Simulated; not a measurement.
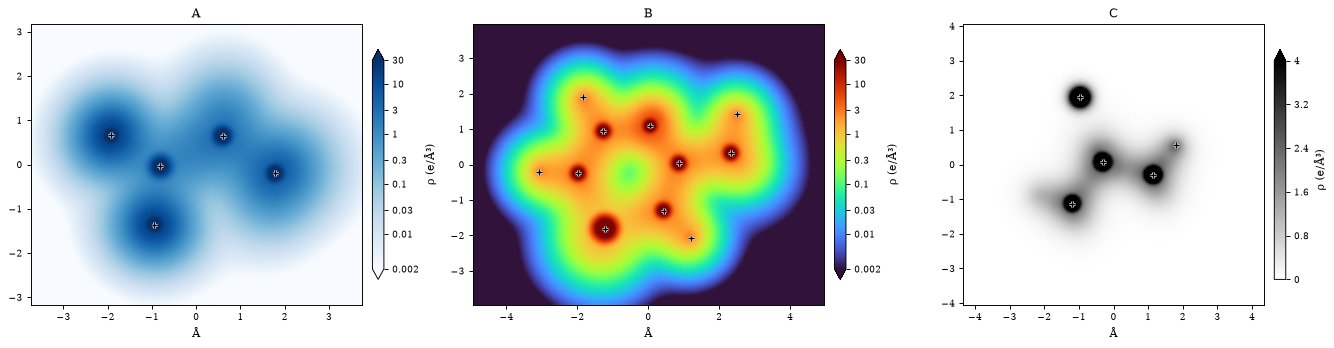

The electron density of 3 systems, each on a plane through atoms (crosses mark nuclei in the plane).

All numbers below come from an electronic-structure code, isolated molecule in a Gaussian basis; Kohn-Sham density functional theory, functional PBE0.

System 1: C$_{5}$H$_{6}$NP (SMILES Cc1cpccn1), the plane of atoms C1, C2 and N6. Geometry: r2SCAN-D4/def2-SVP.

```xyz
13

C    -1.6662   -0.7126   -0.7238
C    -0.2858   -0.4096   -0.2028
C     0.7877   -1.2415   -0.5688
C     2.2284    0.3862    0.9215
C     1.0000    1.0201    1.1109
N    -0.1788    0.6625    0.5948
P     2.4322   -1.0348   -0.0602
H    -2.3768    0.0302   -0.3397
H    -1.9923   -1.7184   -0.4129
H    -1.6844   -0.6927   -1.8256
H     0.5684   -2.0898   -1.2292
H     3.1087    0.8087    1.4190
H     0.9679    1.9151    1.7504
```

System 2: C$_{3}$H$_{6}$ClLi (SMILES C[C+](C)[Li-][Cl]), the plane of atoms C1, C2 and Li5. Geometry: B3LYP/6-31G*.

```yaml
atoms:
  - { symbol: C, position_ang: [-1.1545, 0.4426, -0.4181] }
  - { symbol: C, position_ang: [0.3090, 0.5782, -0.7530] }
  - { symbol: C, position_ang: [0.5250, 0.8004, -2.2282] }
  - { symbol: Cl, position_ang: [0.8273, 2.5878, 0.1252] }
  - { symbol: Li, position_ang: [1.7543, 0.6572, 0.6037] }
  - { symbol: H, position_ang: [-1.8167, 1.1484, -0.9436] }
  - { symbol: H, position_ang: [-1.3565, 0.5017, 0.6559] }
  - { symbol: H, position_ang: [-1.4391, -0.5723, -0.7438] }
  - { symbol: H, position_ang: [-0.1866, 1.4957, -2.7004] }
  - { symbol: H, position_ang: [0.3761, -0.1855, -2.7003] }
  - { symbol: H, position_ang: [1.5437, 1.1195, -2.4697] }
```

System 3: CH$_{4}$BF$_{2}$N (SMILES NCB(F)F), the plane of atoms C1, B2 and F4. Geometry: B3LYP-D3(BJ)/def2-SVP.

```xyz
9

C    -1.0070   -1.3972    0.4305
B    -1.9148   -0.1216    0.3020
F    -2.4063    0.5008    1.3641
F    -2.2308    0.3910   -0.8787
N    -0.7043   -1.8992    1.7751
H    -0.2506   -1.1693    2.3253
H    -1.5708   -2.1088    2.2718
H    -0.0603   -1.1987   -0.1088
H    -1.4685   -2.2066   -0.1683
```

Match each panel to its system.

Panel A is system 3, CH$_{4}$BF$_{2}$N: the plane holds C, B, F and N. B–F (1.33 Å): the density is about 2.2 e/Å³ at the midpoint. Panel B is system 1, C$_{5}$H$_{6}$NP: the plane holds C, N, P and H. C–N (1.34 Å): the density is about 2.5 e/Å³ at the midpoint. Panel C is system 2, C$_{3}$H$_{6}$ClLi: the plane holds C, Li and H. C–C (1.51 Å): ρ at the midpoint is about 1.7 e/Å³.

Time and hardware: 3 timed runs behind this (inputs of 9 to 13 atoms) took 4.8 to 12 s of wall time each, on 1 to 4 threads of Arm Neoverse V1 or Arm Neoverse V2. Launch command of the longest: `dft run input.yaml --threads 1 --pin off --max-ram 2610MiB --events-out events.jsonl --progress --plain --runs-dir runs`. The hosts were shared with other jobs. The program was a development build.
